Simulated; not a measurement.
**Single-point calculation of EuGa2**

- system: EuGa2 (P6/mmm, 3 atoms in the cell)
- method: DFT, PBEsol, plane waves, PAW, spin-polarised

The structure was built on a prototype by a generator; it need not be a known phase.

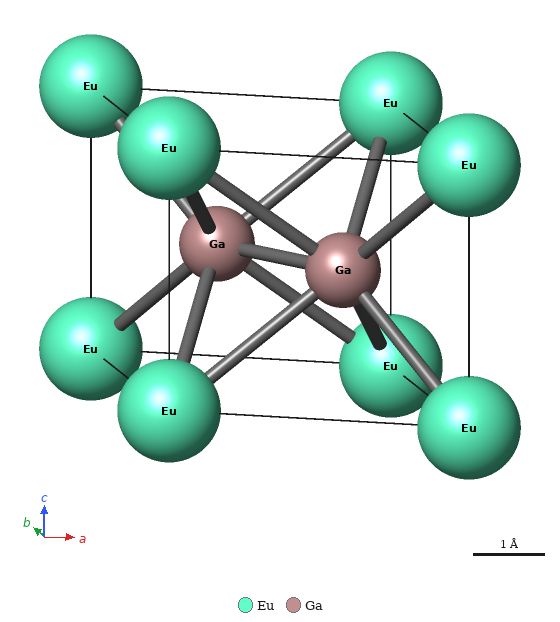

Fig. 1: The input geometry (ball-and-stick view of the cell of the calculation, seen slightly off an axis). An atom can appear more than once, as a periodic image.

**Summary**

| quantity | value |
| --- | --- |
| outcome | converged |
| space group (tolerance 0.01 Å) | P6/mmm (191) |
| electrons treated | 43 |
| free energy | −16152.6148 eV |
| Fermi energy | 11.554 eV |
| gap on the k-point mesh | none (metallic) |
| net moment of the cell | 7.13 μB |
| integrated absolute moment | 7.17 μB |
| pressure | −0.04 GPa |
| largest force (length of the vector) | under 0.001 eV/Å |
| hardware | 8 threads of Arm Neoverse V1, 24 GiB of memory available, shared host |
| wall time | 1.8 s (CPU time 11 s) |
| peak memory | 0.52 GiB |

**Notes**

Settings chosen away from the usual ones: kpoints.mp_grid.grid set to [4, 4, 4] (from [9, 9, 8]); basis.ecutwfc set to 600 eV (from 420); basis.xc_grid set to 3. These settings are looser than, or depart from, a standard set-up, so the numbers are not reference values for this system.

**The input**
```yaml
crystal:
  lattice:
    - [4.4173935205, 0.0, 0.0]
    - [-2.2086967603, 3.8255750073, 0.0]
    - [0.0, 0.0, 3.8087641992]
  atoms:
    - { symbol: Eu, position: [0.0, 0.0, 0.0], spin: 7.44 }
    - { symbol: Ga, position: [0.3333333333, 0.6666666667, 0.5] }
    - { symbol: Ga, position: [0.6666666667, 0.3333333333, 0.5] }
basis:
  ecutwfc: "600 eV"
  xc_grid: 3
kpoints:
  mp_grid: { grid: [4, 4, 4] }
hamiltonian:
  xc: pbesol
scf:
  occupations: { method: gaussian, width: 0.05 }
  lower_state_search: "off"
output:
  forces: true
  eigenvalues: true
  stress: true
magnetization:
  spin_polarized: true
```

Run as:
```bash
dft run input.yaml --threads 8 --pin off --max-ram 14336MiB --backend cpu --events-out ev --progress --plain --runs-dir out
```

**Log**
```
Engine: dft, aarch64-unknown-linux-gnu
Pseudopotentials: kind: paw
Pseudopotential: Eu, paw, valence charge 17, recommended cutoff 420 eV (normal), Eu.paw
Pseudopotential: Ga, paw, valence charge 13, recommended cutoff 420 eV (normal), Ga.paw
Functional definition: PBEsol
  exchange = pbesol_x
  correlation = pbesol_c
Crystal: 3 atoms, lattice volume = 64.365 Å³
Basis set: ecut = 600 eV, 2181 PW (Γ), exchange–correlation on 108×108×96 points (27 copies of the dense FFT grid, shifted against one another)
Bands: 31, of which v1, the nominal top of the filled ones, is band 22 counted from 1 (21 counted from 0)
Symmetry: 24 space group operations
Space group: P6/mmm (ITA 191), of the structure as read, at distance tolerance 4.0e-5 Å
Magnetic group: BNS 191.233 (UNI 1463), of the structure as read, at distance tolerance 4.0e-5 Å
k-points: 12 of 64
Non-local potential: Eu, projectors of the file, l = 0: 3, l = 1: 2, l = 2: 2, l = 3: 3
Non-local potential: Ga, projectors of the file, l = 0: 2, l = 1: 2, l = 2: 3, l = 3: 1
PAW form: soft (Blöchl's): semilocal exchange-correlation on the pseudo side does not see the compensation charge
PAW frozen core: Eu, regenerated for the run's functional, and the local potential with it (the file was generated under x = pbe(κ = 0.804, μ = 0.2195149727645171), c = pbe(β = 0.06672455060314922))
PAW frozen core: Ga, regenerated for the run's functional, and the local potential with it (the file was generated under x = pbe(κ = 0.804, μ = 0.2195149727645171), c = pbe(β = 0.06672455060314922))
PAW one-centre angular grid: Eu, 590 points (default); XC on 64 Gauss nodes
PAW one-centre angular grid: Ga, 590 points (default); XC on 64 Gauss nodes
Initial density: superposition of atomic densities (chi_scale 0.1, normalization cell)
Starting moments: Σ|m| = 7.44 μB on 1 of 3 sites
Initial wavefunctions: pseudopotential atomic-orbital guess
Functional: x = pbesol(κ = 0.804, μ = 0.12345679012345678), c = pbesol(β = 0.046)
SCF iter   1: F=—  HF=-16150.615474 eV  |F-HF|=—  |Δ(HF+E_count)|=         —  Δρ=2.35e-1 (↑2.35e-1 ↓1.83e-1)  dr2=2.53e0  dr2_m=2.56e1  M=7.736 μB ∫|m|=7.796 μB  β_m=1.00  ethr=3.10e-3  ⟨swp⟩=6.1  Hψ=2934  notcnv=0
preconditioner: auto → Resta (q_TF=auto, 2.551 Å⁻¹)  ε∞=6.0  [insulator: Δε(μ)=0.060 eV  Ē_g=13.275 eV  σ=0.050 eV  W_gap=0.60  n_scr=20 (ndim 8)  ℏωp=29.6 eV  f_vac=0.000  D(μ)=1.74/eV (n_scr^D=8)  ε∞_Penn≈6.0]
spin=Collinear: Resta preconditioning applied to the charge; magnetization (m = ρ↑ − ρ↓) channel mixes plain (no charge-response kernel on spin).
SCF iter   2: F=—  HF=-16145.561624 eV  |F-HF|=—  |Δ(HF+E_count)|=    5.05e0  Δρ=1.91e-2 (↑1.84e-2 ↓1.91e-2)  dr2=6.37e-1  dr2_m=3.03e-2  M=7.028 μB ∫|m|=7.087 μB  β_m=0.30  ethr=3.10e-3  ⟨swp⟩=3.0  Hψ=2020  notcnv=0  defer=40
SCF iter   3: F=—  HF=-16148.942548 eV  |F-HF|=—  |Δ(HF+E_count)|=    3.38e0  Δρ=3.88e-2 (↑3.88e-2 ↓1.10e-2)  dr2=6.84e-1  dr2_m=3.02e-1  M=7.230 μB ∫|m|=7.313 μB  β_m=1.00  ethr=1.48e-3  ⟨swp⟩=2.5  Hψ=1328  notcnv=0  defer=39
SCF iter   4: F=—  HF=-16150.055221 eV  |F-HF|=—  |Δ(HF+E_count)|=    1.11e0  Δρ=4.45e-2 (↑4.45e-2 ↓3.52e-3)  dr2=1.20e0  dr2_m=3.05e-1  M=6.830 μB ∫|m|=6.887 μB  β_m=0.30  ethr=1.48e-3  ⟨swp⟩=3.1  Hψ=1416  notcnv=0  defer=39
SCF iter   5: F=—  HF=-16151.574754 eV  |F-HF|=—  |Δ(HF+E_count)|=    1.52e0  Δρ=2.63e-2 (↑2.63e-2 ↓2.92e-3)  dr2=4.15e-1  dr2_m=9.86e-2  M=7.187 μB ∫|m|=7.242 μB  β_m=1.00  ethr=1.48e-3  ⟨swp⟩=2.7  Hψ=1382  notcnv=0  defer=40
SCF iter   6: F=—  HF=-16152.152752 eV  |F-HF|=—  |Δ(HF+E_count)|=   5.78e-1  Δρ=1.34e-2 (↑1.34e-2 ↓3.60e-3)  dr2=1.45e-1  dr2_m=1.89e-2  M=7.158 μB ∫|m|=7.199 μB  β_m=1.00  ethr=9.66e-4  ⟨swp⟩=2.5  Hψ=1206  notcnv=0  defer=38
SCF iter   7: F=—  HF=-16152.419965 eV  |F-HF|=—  |Δ(HF+E_count)|=   2.67e-1  Δρ=2.58e-3 (↑2.58e-3 ↓1.92e-3)  dr2=3.81e-4  dr2_m=2.94e-3  M=7.101 μB ∫|m|=7.137 μB  β_m=0.30  ethr=3.37e-4  ⟨swp⟩=2.7  Hψ=1536  notcnv=0  defer=41
SCF iter   8: F=—  HF=-16152.519490 eV  |F-HF|=—  |Δ(HF+E_count)|=   9.95e-2  Δρ=2.61e-3 (↑2.61e-3 ↓1.82e-3)  dr2=8.31e-3  dr2_m=8.83e-4  M=7.131 μB ∫|m|=7.167 μB  β_m=1.00  ethr=8.86e-7  ⟨swp⟩=2.5  Hψ=1345  notcnv=0  defer=41
SCF iter   9: F=—  HF=-16152.573544 eV  |F-HF|=—  |Δ(HF+E_count)|=   5.41e-2  Δρ=1.36e-3 (↑1.36e-3 ↓6.55e-4)  dr2=2.89e-4  dr2_m=5.83e-4  M=7.118 μB ∫|m|=7.154 μB  β_m=0.30  ethr=8.86e-7  ⟨swp⟩=2.4  Hψ=1374  notcnv=0  defer=41
SCF iter  10: F=—  HF=-16152.593990 eV  |F-HF|=—  |Δ(HF+E_count)|=   2.04e-2  Δρ=9.93e-4 (↑9.93e-4 ↓5.65e-4)  dr2=1.17e-4  dr2_m=3.50e-4  M=7.120 μB ∫|m|=7.156 μB  β_m=0.30  ethr=6.72e-7  ⟨swp⟩=2.0  Hψ=1351  notcnv=0  defer=41
SCF iter  11: F=—  HF=-16152.604292 eV  |F-HF|=—  |Δ(HF+E_count)|=   1.03e-2  Δρ=5.47e-4 (↑5.47e-4 ↓5.20e-4)  dr2=1.33e-6  dr2_m=1.68e-4  M=7.123 μB ∫|m|=7.159 μB  β_m=0.30  ethr=2.71e-7  ⟨swp⟩=2.0  Hψ=1343  notcnv=0  defer=41
Mixer restart at iter 11: flushing history
spin-set hold released at iteration 11 (site moments contracting): the magnetisation degrees of freedom join the quasi-Newton model from the next iteration; the mixer history was flushed
SCF iter  12: F=—  HF=-16152.609472 eV  |F-HF|=—  |Δ(HF+E_count)|=   5.18e-3  Δρ=4.58e-4 (↑4.35e-4 ↓4.58e-4)  dr2=6.73e-7  dr2_m=1.17e-4  M=7.125 μB ∫|m|=7.161 μB  β_m=0.65  ethr=3.09e-9  ⟨swp⟩=3.0  Hψ=1804  notcnv=0  defer=41
SCF iter  13: F=—  HF=-16152.614878 eV  |F-HF|=—  |Δ(HF+E_count)|=   5.41e-3  Δρ=1.57e-3 (↑1.57e-3 ↓1.22e-4)  dr2=1.28e-3  dr2_m=4.13e-4  M=7.119 μB ∫|m|=7.155 μB  β_m=0.56  ethr=1.57e-9  ⟨swp⟩=4.0  Hψ=2129  notcnv=0  defer=41
SCF iter  14: F=—  HF=-16152.614789 eV  |F-HF|=—  |Δ(HF+E_count)|=   8.90e-5  Δρ=5.79e-4 (↑5.79e-4 ↓1.20e-4)  dr2=1.29e-4  dr2_m=7.02e-5  M=7.125 μB ∫|m|=7.161 μB  β_m=0.78  ethr=1.57e-9  ⟨swp⟩=3.0  Hψ=1424  notcnv=0  defer=41
SCF iter  15: F=—  HF=-16152.614793 eV  |F-HF|=—  |Δ(HF+E_count)|=   4.64e-6  Δρ=3.78e-4 (↑3.78e-4 ↓2.62e-5)  dr2=7.43e-5  dr2_m=2.35e-5  M=7.126 μB ∫|m|=7.163 μB  β_m=0.89  ethr=1.57e-9  ⟨swp⟩=2.1  Hψ=1203  notcnv=0  defer=41
SCF iter  16: F=—  HF=-16152.614789 eV  |F-HF|=—  |Δ(HF+E_count)|=   3.76e-6  Δρ=2.17e-5 (↑2.17e-5 ↓5.54e-6)  dr2=3.46e-7  dr2_m=6.26e-8  M=7.129 μB ∫|m|=7.165 μB  β_m=0.91  ethr=1.57e-9  ⟨swp⟩=2.1  Hψ=1222  notcnv=0  defer=41
SCF iter  17: F=—  HF=-16152.614790 eV  |F-HF|=—  |Δ(HF+E_count)|=   2.75e-8  Δρ=1.23e-5 (↑1.23e-5 ↓3.94e-6)  dr2=1.23e-7  dr2_m=1.97e-8  M=7.129 μB ∫|m|=7.165 μB  β_m=0.71  ethr=8.06e-10  ⟨swp⟩=2.0  Hψ=962  notcnv=0  defer=41
SCF iter  18: F=-16152.614789 eV  HF=-16152.614789 eV  |F-HF|=2.32e-9  |Δ(HF+E_count)|=   2.72e-8  Δρ=2.08e-6 (↑2.08e-6 ↓1.02e-6)  dr2=4.12e-9  dr2_m=8.14e-10  M=7.129 μB ∫|m|=7.165 μB  ethr=2.33e-10  ⟨swp⟩=10.0  Hψ=3009  notcnv=0
SCF 1 converged in 18 iterations: F = -16152.614789 eV  dr2 = 4.12e-9
  greatest PAW one-centre occupation: 1.001 electrons in one spin orbital (limit 2), on the Eu atom at site 0 (counted from 0), in its partial waves of l = 0
SCF converged after 18 iterations
Magnetization: 7.1288 μB (25.0644 up, 17.9356 down)
Absolute magnetization: 7.1654 μB (∫|ρ↑−ρ↓|, with the PAW one-centre terms)
Spin contamination: 0.0198 ħ² per cell (⟨S²⟩ above its minimum at these occupations)
Per-site moments (μB) at R_I (Å): [(6.737803408747768, 1.3129640012203023), (0.009169022544844606, 1.0520331270027943), (0.009169022544844477, 1.0520331270027943)]
Free energy (F): -16152.614789 eV
Harris-Foulkes:  -16152.614789 eV  (|F-HF|=2.32e-9)
Internal energy: -16152.612900 eV  (E = F + TS)
E sigma→0 (E₀):  -16152.613845 eV
Entropy (-TS):   -0.001889 eV (-0.630 meV/atom)
Fermi energy:    11.553977 eV
--- Per-component energies (eV) ---
  E_band       = -19.340830
  E_kinetic    = 591.130966
  E_local      = -5373.905409  (includes V_loc(G=0)·N_el)
  E_nonlocal   = 1312.160417
  E_hartree    = 2403.506737
  E_xc         = -317.932025
  E_vxc        = -324.862678  (∫ρ·V_xc dr)
  E_paw        = -10175.988254  (= ΣΔE_a)
  E_vpaw       = -1030.874688  (= ΣTr[D̂ρ^β])
  E_aug_tail   = 0.000004  (compensation charges beyond the density's cutoff)
  E_ewald      = -4593.898122
  E_core_change = 2.312787  (= ΣΔE_core)
  E_smearing   = -0.001889  (= −TS)
  E_closure    = -0.000000  (closes the sum)
  Σ components = -16152.614789   (vs F -16152.614789, Δ=0.00e0)
--- Forces (eV/Å), atoms counted from 1 ---
  atom   1  Eu    -0.00000000     0.00000000     0.00000000
  atom   2  Ga    -0.00000000    -0.00000000     0.00000000
  atom   3  Ga     0.00000000     0.00000000     0.00000000
  max |Σ_I F_I| component: 1.85e-17 eV/Å
--- Stress (GPa, compression-positive) ---
        0.060757       0.000000       0.000000
       -0.000000       0.060757       0.000000
        0.000000       0.000000      -0.242941
  P = ⅓ Tr σ = -0.0405 GPa (-0.405 kbar)
--- Band table (eV; the first three rows and the last of 24) ---
  k-point 0 ↑: bands = ["-29.4879", "-8.2064", "-8.2064", "-8.1542", "-3.2477", "-3.1492", "-3.1492", "-3.1427", "-3.1427", "-2.9947", "-2.9947", "-2.9545", "-2.9545", "-2.9325", "1.9992", "10.1307", "10.1307", "10.5573", "11.1002", "11.1778", "11.1778", "11.2785", "11.2785", "11.3154", "11.5272", "12.0946", "13.1807", "15.2905", "15.2905", "15.5143", "15.5143"]
  k-point 1 ↑: bands = ["-29.4796", "-8.3538", "-8.1853", "-8.1853", "-3.2275", "-3.1542", "-3.1542", "-3.1474", "-3.1474", "-3.0090", "-3.0090", "-2.9463", "-2.9463", "-2.9153", "2.6666", "9.2886", "10.5202", "10.5202", "10.8521", "11.2206", "11.2206", "11.2299", "11.3168", "11.5058", "11.5058", "12.2598", "12.9059", "12.9059", "14.2222", "15.7760", "15.7760"]
  k-point 2 ↑: bands = ["-29.4712", "-8.5423", "-8.1640", "-8.1640", "-3.2080", "-3.1638", "-3.1638", "-3.1475", "-3.1475", "-3.0201", "-3.0201", "-2.9414", "-2.9414", "-2.8980", "3.6304", "7.3763", "10.7964", "10.7964", "11.1488", "11.2074", "11.3181", "11.3422", "11.3422", "11.9135", "11.9135", "12.6533", "12.6533", "12.7132", "13.4466", "13.4466", "15.3740"]
  k-point 11 ↓: bands = ["-26.4543", "-6.2902", "-6.0415", "-5.9883", "-3.3175", "-3.2226", "-3.1885", "-3.1732", "-3.0536", "-3.0049", "-2.9230", "-2.9156", "-2.8939", "-2.7809", "4.6454", "6.4367", "9.9502", "10.0335", "10.9864", "14.1746", "15.2886", "15.4642", "15.7549", "15.8772", "15.9548", "15.9684", "16.2333", "16.4821", "16.9925", "17.5935", "18.7963"]
```
